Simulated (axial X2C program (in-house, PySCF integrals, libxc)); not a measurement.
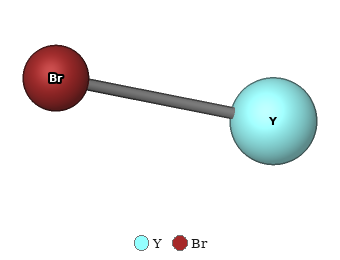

Fig. 1: The molecule at the reference distance of 2.456 Å.

Relativistic diatomic calculation, with input and output: YBr⁺

System: YBr⁺, single determinant with Ω = 1/2.
Method: HF, two-component X2C with atomic mean-field Coulomb and Gaunt terms, Y dyall-cv3z, Br dyall-cv3z (cores contracted) (axial X2C program (in-house, PySCF integrals, libxc)).

Input file:
```
{"zs": [39, 35], "q": 1, "bas": ["dyall-cv3z", "dyall-cv3z"], "levels": ["PBE0", "HF", "r2SCAN0"], "cc": true, "r0": 2.77, "thr": -1.0, "nmax": 90, "npts": 10, "nst": 2, "ntry": 6}
```

The line is the task of a batch: nuclear charges, charge, bases, the levels to run, a first guess of the distance and further settings. This report covers HF with spin-orbit coupling. The log is that of the reference distance 2.456 Å.

Hardware: 1 thread of INTEL XEON PLATINUM @ 2.30GHz (Emerald Rapids), 24 GiB of memory available, shared host.

Launched within a batch (the task file carries these settings):
```bash
python <driver script> task.json out
```

The program's output:
```
two-component X2C + atomic mean field  HF
basis functions 263  fitting functions 1312  grid points 5801
iter        total energy     max residual
   1      -5985.178581650     3.84e-01
   2      -5985.210935031     7.82e-03
   3      -5985.212202437     2.10e-02
   4      -5985.212558186     2.70e-03
   5      -5985.212646306     2.88e-03
   6      -5985.212721324     3.29e-03
   7      -5985.212757768     1.33e-03
   8      -5985.212768803     2.57e-04
   9      -5985.212770528     2.38e-04
  10      -5985.212770771     7.22e-05
  11      -5985.212770816     2.51e-05
  12      -5985.212770834     2.77e-05
  13      -5985.212770844     1.81e-05
  14      -5985.212770852     8.68e-06
  15      -5985.212770856     8.51e-06
  16      -5985.212770858     7.07e-06
  17      -5985.212770858     1.99e-06
converged
one-electron -8865.31461749  Coulomb 2787.91230593  exact exchange -199.46417468  xc functional 0.00000000  nuclear repulsion 294.10704109  atomic mean-field constant -2.45332571
correlated 9  virtual 325  natural virtual 90  E(MP2) -0.189714364  MP2 remainder -0.004156413
iter   CCSD correlation   residual
   1     -0.194907532   8.75e-02
   2     -0.198592608   3.56e-02
   3     -0.199921239   1.44e-02
   4     -0.199914412   4.96e-03
   5     -0.199935966   1.66e-03
   6     -0.199942142   7.93e-04
   7     -0.199941150   4.20e-04
   8     -0.199943624   2.05e-04
   9     -0.199941538   7.72e-05
  10     -0.199941707   2.71e-05
  11     -0.199941476   9.95e-06
  12     -0.199941521   4.52e-06
  13     -0.199941509   2.00e-06
(T) -0.009434395220643727  T1 0.0227  D1 0.0319  max T2 0.036
```

The points of the curve:

```
R (Å)   E (hartree)  dipole (D; origin at the first atom, positive when the second is positive)  highest filled (eV)  lowest empty (eV)
2.309  −5985.199880                                                                       −2.56               −11.99              −4.99
2.382  −5985.208589                                                                       −2.89               −12.10              −5.08
2.456  −5985.212771                                                                       −3.24               −12.22              −5.17
2.542  −5985.213272                                                                       −3.67               −12.35              −5.28
2.628  −5985.210260                                                                       −4.12               −12.49              −5.39
```

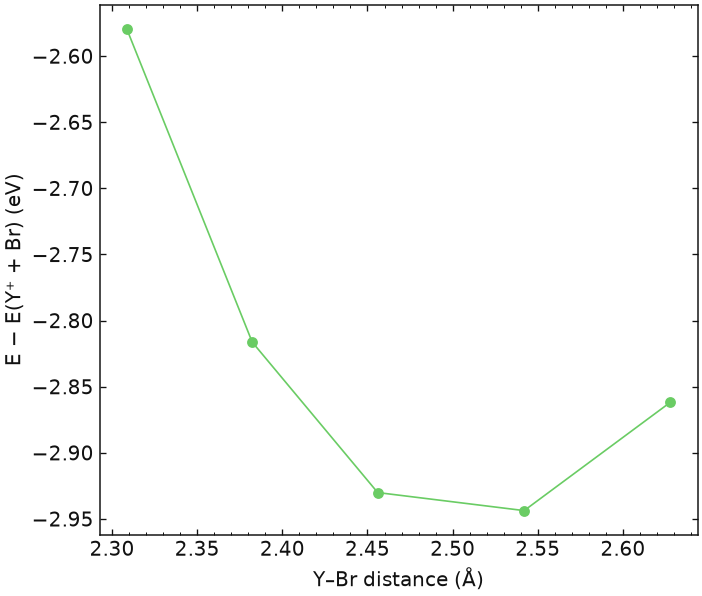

Fig. 2: Energy at 5 bond lengths, for one set of occupations held fixed; the line joins the points. A polynomial of degree 3 through 5 points gives rₑ = 2.509 Å, ωₑ = 307.2 cm⁻¹ and Bₑ = 0.06407 cm⁻¹. The minimum lies 2.95 eV below Y⁺ + Br, each computed as one determinant at the same level.

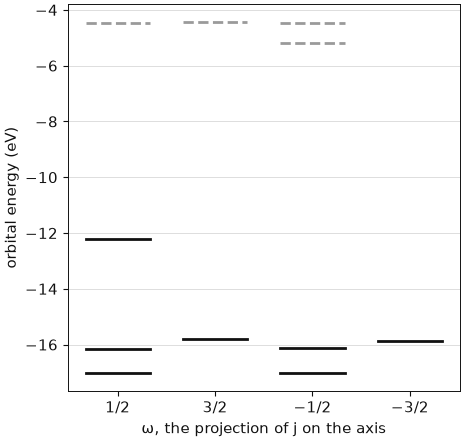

Fig. 3: Orbital energies near the frontier at 2.46 Å, filled (solid) and empty (dashed). The highest filled spinor (1/2; 68 % Y s, 24 % Y d) lies at −12.22 eV, the lowest empty one (−1/2; 78 % Y s, 16 % Y p) at −5.17 eV.

Summary:

| quantity | value |
| --- | --- |
| outcome | converged |
| bond length rₑ | 2.509 Å |
| ωₑ | 307.2 cm⁻¹ |
| energy at the minimum | −5985.21356 hartree |
| depth below the fragments | 2.95 eV |
| wall time | 9.9 s |
| peak memory | 0.71 GiB |

Notes:

Hartree–Fock lacks correlation, so it usually binds too weakly. Caveats: 5 of the 10 points asked for were kept.
